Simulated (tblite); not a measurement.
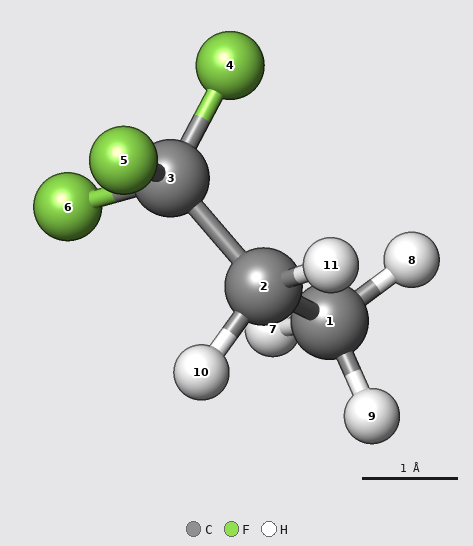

*The starting structure (ball-and-stick view, seen at a tilt; atoms are numbered from 1 in the order of the input).*

Bond lengths as drawn: C–C 1.46 to 1.52 Å, C–F 1.37 to 1.41 Å and C–H 1.10 to 1.15 Å.

**Run report: C3H5F3, geometry relaxation (part 1 of 3)**

- system: C3H5F3 (1,1,1-trifluoropropane)
- method: GFN2-xTB geometry optimisation, gas phase (tblite 0.8.0)

What the program printed:
```
step      E/eV     max force
  0    -630.48786    3.339
  1    -630.75833    1.492
  2    -630.83788    0.644
  3    -630.87751    0.379
  4    -630.88960    0.281
  5    -630.89727    0.268
  6    -630.90577    0.290
  7    -630.91255    0.288
  8    -630.91799    0.235
  9    -630.92275    0.213
 10    -630.92742    0.221
 11    -630.93222    0.175
 12    -630.93753    0.202
 13    -630.94383    0.224
 14    -630.94995    0.227
 15    -630.95385    0.174
 16    -630.95578    0.107
 17    -630.95684    0.097
 18    -630.95773    0.076
 19    -630.95836    0.072
 20    -630.95872    0.047
 21    -630.95902    0.056
 22    -630.95936    0.060
 23    -630.95968    0.058
 24    -630.95991    0.047
 25    -630.96010    0.049
 26    -630.96037    0.048
 27    -630.96080    0.084
 28    -630.96139    0.098
 29    -630.96202    0.073
 30    -630.96260    0.064
 31    -630.96317    0.064
 32    -630.96382    0.087
 33    -630.96449    0.085
 34    -630.96509    0.079
 35    -630.96558    0.059
 36    -630.96597    0.046
 37    -630.96628    0.043
 38    -630.96652    0.037
 39    -630.96671    0.036
 40    -630.96687    0.036
 41    -630.96698    0.027
 42    -630.96706    0.026
 43    -630.96711    0.017
 44    -630.96715    0.019
 45    -630.96717    0.013
 46    -630.96718    0.008
```

Trajectory as extended XYZ (Å, eV, eV/Å), 47 frames, from step=0 to step=46:
```
11
Properties=species:S:1:pos:R:3:forces:R:3 step=0 energy=-630.48786
C    -1.2615    0.2155    0.3423   -3.1620   1.0470   0.2370
C    -0.0494   -0.5459    0.0660    1.4610  -1.3760   1.2130
C     1.2528    0.2393    0.0216    0.4280  -0.2960  -0.6790
F     1.2378    1.2178   -0.9940    0.3710  -1.2510   1.9610
F     2.2390   -0.6675   -0.2952   -0.3910   1.1050   0.0060
F     1.6169    0.7349    1.2427   -0.4060   0.1360  -1.5540
H    -1.2192    0.9454    1.1737    0.3260  -0.4430  -0.4570
H    -1.6785    0.7419   -0.5430    0.4970  -0.1340   0.4540
H    -2.0549   -0.5261    0.6216    0.4780   0.6450  -0.1440
H     0.0778   -1.2456    0.9748    0.1650   0.5370  -1.4700
H    -0.1499   -1.1044   -0.8776    0.2320   0.0280   0.4330
11
Properties=species:S:1:pos:R:3:forces:R:3 step=1 energy=-630.75833
C    -1.3067    0.2305    0.3457   -0.1650  -0.2130   0.0680
C    -0.0285   -0.5656    0.0834   -0.5180   0.2170   0.3030
C     1.2589    0.2351    0.0119   -0.1360  -0.4140  -0.2290
F     1.2431    1.2000   -0.9660    0.2650  -0.7150   1.2830
F     2.2335   -0.6517   -0.2951    0.2300   0.5430  -0.2030
F     1.6111    0.7368    1.2205   -0.2130   0.3380  -0.9430
H    -1.2145    0.9390    1.1671    0.1490  -0.0660  -0.1020
H    -1.6715    0.7399   -0.5365    0.1360   0.1960  -0.1090
H    -2.0481   -0.5169    0.6196   -0.2180   0.1640   0.0570
H     0.0802   -1.2379    0.9538    0.2380  -0.0360  -0.6150
H    -0.1466   -1.1040   -0.8714    0.2330  -0.0160   0.4900
11
Properties=species:S:1:pos:R:3:forces:R:3 step=2 energy=-630.83788
C    -1.3187    0.2296    0.3476    0.3290  -0.0970  -0.0360
C    -0.0338   -0.5656    0.0924   -0.4910   0.3520  -0.2220
C     1.2577    0.2267    0.0058   -0.3910  -0.4620   0.1630
F     1.2490    1.1834   -0.9370    0.1420  -0.0910   0.4870
F     2.2365   -0.6387   -0.2988    0.4300   0.1100  -0.2650
F     1.6060    0.7434    1.1989   -0.0910   0.4010  -0.3860
H    -1.2109    0.9366    1.1640    0.0850   0.0180  -0.0020
H    -1.6676    0.7431   -0.5372    0.0810   0.1840  -0.1280
H    -2.0507   -0.5120    0.6202   -0.4520  -0.0360   0.1240
H     0.0850   -1.2370    0.9384    0.2150  -0.3200  -0.1270
H    -0.1417   -1.1042   -0.8612    0.1430  -0.0580   0.3910
11
Properties=species:S:1:pos:R:3:forces:R:3 step=3 energy=-630.87751
C    -1.3226    0.2297    0.3479    0.2240  -0.0810  -0.0630
C    -0.0428   -0.5610    0.0930   -0.2350   0.0420  -0.0780
C     1.2497    0.2133    0.0059   -0.1260  -0.2380   0.2350
F     1.2548    1.1734   -0.9129   -0.0010   0.2870  -0.1010
F     2.2460   -0.6297   -0.3057    0.2940  -0.0910  -0.1810
F     1.6015    0.7545    1.1802   -0.0510   0.3040   0.0420
H    -1.2071    0.9352    1.1619    0.0570   0.0680   0.0580
H    -1.6634    0.7479   -0.5391    0.0560   0.1470  -0.0800
H    -2.0604   -0.5099    0.6228   -0.3690   0.0410   0.0780
H     0.0916   -1.2426    0.9275    0.1220  -0.3210  -0.0060
H    -0.1365   -1.1055   -0.8485    0.0290  -0.1590   0.0970
11
Properties=species:S:1:pos:R:3:forces:R:3 step=4 energy=-630.88960
C    -1.3221    0.2287    0.3472    0.0120  -0.0140  -0.0020
C    -0.0484   -0.5603    0.0933    0.0000  -0.1640   0.0130
C     1.2462    0.2056    0.0093    0.0900   0.0470   0.0610
F     1.2566    1.1748   -0.9068   -0.0610   0.1830  -0.1160
F     2.2532   -0.6280   -0.3106    0.0980  -0.0470  -0.0770
F     1.5991    0.7628    1.1748   -0.0530   0.1800   0.1120
H    -1.2049    0.9357    1.1621    0.0460   0.0300   0.0190
H    -1.6610    0.7516   -0.5408    0.0710   0.0970  -0.0190
H    -2.0689   -0.5078    0.6247   -0.2450   0.1360   0.0260
H     0.0955   -1.2491    0.9232    0.0570  -0.2690  -0.0030
H    -0.1345   -1.1087   -0.8433   -0.0150  -0.1800  -0.0130
11
Properties=species:S:1:pos:R:3:forces:R:3 step=5 energy=-630.89727
C    -1.3221    0.2278    0.3469   -0.0930   0.0110   0.0280
C    -0.0514   -0.5633    0.0940    0.1580  -0.2080   0.0580
C     1.2462    0.2026    0.0118    0.1350   0.1720  -0.0550
F     1.2564    1.1781   -0.9044   -0.0870   0.0590  -0.0690
F     2.2588   -0.6273   -0.3148   -0.0420   0.0400   0.0110
F     1.5965    0.7709    1.1733   -0.0490   0.0690   0.0910
H    -1.2026    0.9365    1.1623    0.0430  -0.0060  -0.0140
H    -1.6581    0.7557   -0.5420    0.0930   0.0470   0.0340
H    -2.0783   -0.5037    0.6261   -0.1400   0.1980  -0.0150
H     0.0989   -1.2579    0.9202    0.0140  -0.2100  -0.0100
H    -0.1335   -1.1140   -0.8404   -0.0330  -0.1710  -0.0600
11
Properties=species:S:1:pos:R:3:forces:R:3 step=6 energy=-630.90577
C    -1.3230    0.2267    0.3471   -0.0890   0.0120   0.0420
C    -0.0522   -0.5700    0.0957    0.2210  -0.1750   0.0660
C     1.2482    0.2021    0.0135    0.0790   0.2060  -0.1210
F     1.2546    1.1828   -0.9026   -0.1040  -0.0630  -0.0230
F     2.2647   -0.6253   -0.3194   -0.1480   0.1460   0.1000
F     1.5925    0.7818    1.1729   -0.0370  -0.0540   0.0290
H    -1.1991    0.9372    1.1623    0.0430  -0.0450  -0.0410
H    -1.6527    0.7615   -0.5428    0.1180  -0.0110   0.0820
H    -2.0924   -0.4949    0.6276   -0.0270   0.2260  -0.0530
H     0.1032   -1.2728    0.9167   -0.0210  -0.1200  -0.0190
H    -0.1330   -1.1237   -0.8379   -0.0330  -0.1220  -0.0620
11
Properties=species:S:1:pos:R:3:forces:R:3 step=7 energy=-630.91255
C    -1.3235    0.2254    0.3478    0.0030  -0.0060   0.0320
C    -0.0500   -0.5781    0.0975    0.1470  -0.0940   0.0360
C     1.2503    0.2047    0.0137   -0.0400   0.1330  -0.1030
F     1.2509    1.1865   -0.9022   -0.1130  -0.1130  -0.0060
F     2.2679   -0.6212   -0.3218   -0.1550   0.1990   0.1380
F     1.5884    0.7906    1.1733   -0.0270  -0.1210  -0.0260
H    -1.1952    0.9371    1.1618    0.0510  -0.0620  -0.0400
H    -1.6459    0.7664   -0.5422    0.1340  -0.0470   0.0910
H    -2.1059   -0.4833    0.6280    0.0450   0.1980  -0.0700
H     0.1068   -1.2884    0.9137   -0.0300  -0.0330  -0.0250
H    -0.1330   -1.1344   -0.8367   -0.0160  -0.0540  -0.0270
11
Properties=species:S:1:pos:R:3:forces:R:3 step=8 energy=-630.91799
C    -1.3224    0.2239    0.3487    0.1050  -0.0210   0.0130
C    -0.0466   -0.5859    0.0991    0.0090  -0.0110  -0.0040
C     1.2506    0.2085    0.0128   -0.1470   0.0160  -0.0360
F     1.2457    1.1884   -0.9030   -0.1220  -0.0990  -0.0160
F     2.2681   -0.6146   -0.3214   -0.0840   0.1820   0.1220
F     1.5847    0.7957    1.1738   -0.0280  -0.1240  -0.0510
H    -1.1910    0.9362    1.1609    0.0690  -0.0560  -0.0130
H    -1.6378    0.7697   -0.5402    0.1390  -0.0510   0.0580
H    -2.1163   -0.4705    0.6272    0.0700   0.1260  -0.0650
H     0.1092   -1.3019    0.9112   -0.0190   0.0310  -0.0210
H    -0.1334   -1.1440   -0.8360    0.0070   0.0070   0.0130
11
Properties=species:S:1:pos:R:3:forces:R:3 step=9 energy=-630.92275
C    -1.3192    0.2222    0.3496    0.1580  -0.0190  -0.0040
C    -0.0437   -0.5929    0.1002   -0.1140   0.0420  -0.0350
C     1.2478    0.2120    0.0116   -0.1920  -0.0860   0.0340
F     1.2386    1.1886   -0.9047   -0.1380  -0.0530  -0.0330
F     2.2670   -0.6059   -0.3187    0.0170   0.1120   0.0700
F     1.5810    0.7976    1.1736   -0.0470  -0.0810  -0.0410
H    -1.1861    0.9343    1.1601    0.0940  -0.0330   0.0290
H    -1.6282    0.7715   -0.5376    0.1360  -0.0270  -0.0010
H    -2.1238   -0.4574    0.6252    0.0650   0.0340  -0.0460
H     0.1109   -1.3127    0.9090   -0.0020   0.0670  -0.0060
H    -0.1336   -1.1520   -0.8353    0.0220   0.0460   0.0320
11
Properties=species:S:1:pos:R:3:forces:R:3 step=10 energy=-630.92742
C    -1.3137    0.2206    0.3506    0.1370   0.0030  -0.0120
C    -0.0425   -0.5994    0.1009   -0.1730   0.0540  -0.0450
C     1.2419    0.2142    0.0108   -0.1540  -0.1390   0.0750
F     1.2286    1.1875   -0.9070   -0.1580  -0.0110  -0.0380
F     2.2659   -0.5951   -0.3145    0.1030   0.0190   0.0030
F     1.5763    0.7976    1.1728   -0.0840  -0.0150  -0.0070
H    -1.1792    0.9318    1.1599    0.1200  -0.0070   0.0710
H    -1.6160    0.7726   -0.5349    0.1260   0.0140  -0.0660
H    -2.1295   -0.4439    0.6223    0.0490  -0.0550  -0.0230
H     0.1124   -1.3217    0.9066    0.0100   0.0780   0.0200
H    -0.1334   -1.1589   -0.8343    0.0240   0.0600   0.0220
11
Properties=species:S:1:pos:R:3:forces:R:3 step=11 energy=-630.93222
C    -1.3066    0.2194    0.3516    0.0480   0.0420  -0.0120
C    -0.0436   -0.6059    0.1012   -0.1400   0.0270  -0.0330
C     1.2333    0.2144    0.0108   -0.0460  -0.1320   0.0720
F     1.2149    1.1854   -0.9096   -0.1740   0.0050  -0.0210
F     2.2662   -0.5831   -0.3099    0.1380  -0.0640  -0.0570
F     1.5695    0.7971    1.1716   -0.1280   0.0490   0.0350
H    -1.1695    0.9289    1.1609    0.1350   0.0120   0.0950
H    -1.6005    0.7740   -0.5333    0.1090   0.0580  -0.1130
H    -2.1340   -0.4305    0.6186    0.0400  -0.1180  -0.0040
H     0.1140   -1.3293    0.9043    0.0100   0.0700   0.0520
H    -0.1328   -1.1650   -0.8332    0.0090   0.0520  -0.0140
11
Properties=species:S:1:pos:R:3:forces:R:3 step=12 energy=-630.93753
C    -1.2988    0.2192    0.3526   -0.0670   0.0830  -0.0090
C    -0.0466   -0.6131    0.1014   -0.0320  -0.0240  -0.0040
C     1.2234    0.2126    0.0115    0.0900  -0.0780   0.0320
F     1.1959    1.1823   -0.9121   -0.1700  -0.0080   0.0140
F     2.2686   -0.5703   -0.3056    0.1120  -0.1110  -0.0960
F     1.5590    0.7973    1.1706   -0.1660   0.0950   0.0650
H    -1.1558    0.9255    1.1637    0.1300   0.0150   0.0920
H    -1.5807    0.7767   -0.5335    0.0850   0.0950  -0.1220
H    -2.1378   -0.4175    0.6141    0.0430  -0.1430   0.0050
H     0.1158   -1.3364    0.9026   -0.0060   0.0470   0.0820
H    -0.1321   -1.1709   -0.8323   -0.0190   0.0290  -0.0590
11
Properties=species:S:1:pos:R:3:forces:R:3 step=13 energy=-630.94383
C    -1.2905    0.2206    0.3538   -0.1510   0.1030  -0.0110
C    -0.0506   -0.6223    0.1016    0.1080  -0.0740   0.0310
C     1.2130    0.2089    0.0126    0.2010   0.0000  -0.0230
F     1.1693    1.1777   -0.9144   -0.1320  -0.0400   0.0550
F     2.2733   -0.5564   -0.3020    0.0390  -0.1100  -0.1090
F     1.5428    0.7992    1.1703   -0.1810   0.1130   0.0680
H    -1.1365    0.9216    1.1688    0.0960   0.0010   0.0550
H    -1.5547    0.7817   -0.5360    0.0480   0.1180  -0.0830
H    -2.1413   -0.4042    0.6087    0.0590  -0.1240   0.0040
H     0.1178   -1.3439    0.9020   -0.0360   0.0150   0.1050
H    -0.1317   -1.1774   -0.8323   -0.0530  -0.0010  -0.0920
11
Properties=species:S:1:pos:R:3:forces:R:3 step=14 energy=-630.94995
C    -1.2838    0.2237    0.3545   -0.1320   0.0770  -0.0210
C    -0.0535   -0.6323    0.1020    0.1930  -0.0900   0.0490
C     1.2053    0.2044    0.0137    0.2100   0.0620  -0.0590
F     1.1395    1.1720   -0.9158   -0.0540  -0.0640   0.0790
F     2.2791   -0.5442   -0.3004   -0.0400  -0.0600  -0.0900
F     1.5227    0.8029    1.1710   -0.1500   0.0940   0.0370
H    -1.1149    0.9175    1.1752    0.0350  -0.0250  -0.0070
H    -1.5272    0.7891   -0.5401    0.0060   0.1160  -0.0030
H    -2.1432   -0.3936    0.6032    0.0760  -0.0700  -0.0080
H     0.1191   -1.3506    0.9037   -0.0670  -0.0170   0.1040
H    -0.1322   -1.1836   -0.8339   -0.0760  -0.0230  -0.0830
11
Properties=species:S:1:pos:R:3:forces:R:3 step=15 energy=-630.95385
C    -1.2811    0.2268    0.3542   -0.0260   0.0140  -0.0270
C    -0.0530   -0.6383    0.1026    0.1580  -0.0630   0.0360
C     1.2040    0.2018    0.0139    0.1050   0.0580  -0.0470
F     1.1213    1.1678   -0.9155    0.0160  -0.0490   0.0590
F     2.2824   -0.5393   -0.3015   -0.0590  -0.0020  -0.0550
F     1.5083    0.8067    1.1723   -0.0870   0.0590  -0.0030
H    -1.1018    0.9148    1.1792   -0.0150  -0.0400  -0.0490
H    -1.5118    0.7956   -0.5431   -0.0210   0.0950   0.0600
H    -2.1420   -0.3905    0.6000    0.0760  -0.0180  -0.0210
H     0.1183   -1.3535    0.9073   -0.0790  -0.0300   0.0770
H    -0.1339   -1.1864   -0.8363   -0.0690  -0.0260  -0.0300
11
Properties=species:S:1:pos:R:3:forces:R:3 step=16 energy=-630.95578
C    -1.2804    0.2282    0.3533    0.0600  -0.0350  -0.0270
C    -0.0504   -0.6405    0.1030    0.0610  -0.0280   0.0120
C     1.2061    0.2014    0.0136   -0.0060   0.0150  -0.0110
F     1.1162    1.1659   -0.9144    0.0460  -0.0120   0.0180
F     2.2830   -0.5394   -0.3037   -0.0280   0.0300  -0.0260
F     1.5020    0.8093    1.1732   -0.0320   0.0320  -0.0260
H    -1.0983    0.9135    1.1798   -0.0300  -0.0360  -0.0500
H    -1.5083    0.7998   -0.5435   -0.0240   0.0710   0.0770
H    -2.1393   -0.3920    0.5988    0.0660   0.0030  -0.0310
H     0.1162   -1.3540    0.9108   -0.0690  -0.0220   0.0430
H    -0.1359   -1.1869   -0.8379   -0.0450  -0.0200   0.0210
```

The GFN2-xTB geometry optimisation behind this (11 atoms in its input) needed 0.17 s on one thread of Arm Neoverse V1. The host was shared, so the time is rough.
